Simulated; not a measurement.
Input of the run:

```
crystal:
  lattice:
    - [5.193232, 0.0, 0.0]
    - [0.0, 5.193232, 0.0]
    - [0.0, 0.0, 5.193232]
  atoms:
    - { symbol: Os, position: [0.0, 0.0, 0.0] }
    - { symbol: O, position: [0.5, 0.5, 0.5] }
    - { symbol: K, position: [0.5, 0.5, 0.0] }
    - { symbol: K, position: [0.0, 0.5, 0.5] }
    - { symbol: K, position: [0.5, 0.0, 0.5] }
  symmetry: { tolerance: 0.0003 }
kpoints:
  mp_grid: { grid: [7, 7, 7], shift: [0, 0, 0] }
  band_path:
    path:
      - [0.0, 0.0, 0.0]
      - [0.0, 0.5, 0.0]
      - [0.5, 0.5, 0.0]
      - [0.0, 0.0, 0.0]
      - [0.5, 0.5, 0.5]
      - [0.0, 0.5, 0.0]
      - [0.5, 0.5, 0.5]
      - [0.5, 0.5, 0.0]
    npoints: 8
magnetization:
  spin_polarized: false
scf:
  occupations: { method: fermi_dirac }
  lower_state_search: "off"
  max_iter: 200
hamiltonian:
  pseudopotentials: { kind: paw }
  xc: pbe
basis:
  ecutwfc: 420
  fft_grid_basis: typed
output:
  forces: true
  stress: true
  eigenvalues: true
  bader: true
  populations: true
  elf: true
  write_potential: true
  volumetric_format: npy
  dos:
    e_range: [-12, 8]
    de: 0.05
    projected: { site_lists: { K: [K], O: [O], Os: [Os] } }
checkpoint:
  read: saved_state
```

What does the calculation give for the electronic structure? The path is Γ–X–M–Γ–R–X–R–M.

A metal: bands cross the Fermi level along this path. Bands cross the Fermi level on every line of the path. 5 bands within 1.5 eV of the Fermi level are narrower than 0.3 eV along the path; they lie between −0.3 and 0.1 eV and signal localised states. The density of states at the Fermi level isn't well fixed here: it changes fast, and within 0.3 eV it runs from 1.8 to 29 per eV and cell.

The structure was built from a prototype or by substitution, so it need not be a known phase. The electron count is odd and the run has no spin polarisation, so a magnetic state may lie lower. Spin-orbit coupling is left out, which matters for Os.

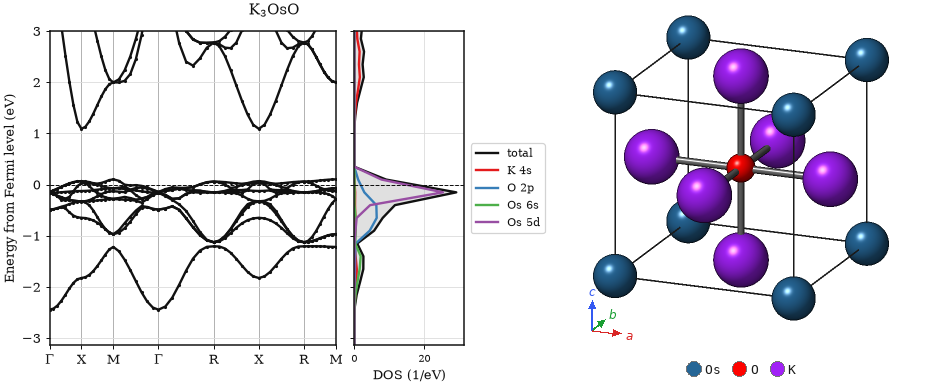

Band structure and density of states, beside the structure. Energies are counted from the Fermi level. The path runs straight from each named point to the next. The partial curves are projected on Löwdin-orthogonalised atomic shells; they sum to less than the total at higher energies, where shells without a projector contribute.

Timing: the calculation behind this (5 atoms in its input) took 24 s of wall time on one thread (processor not recorded). The program was a development build.
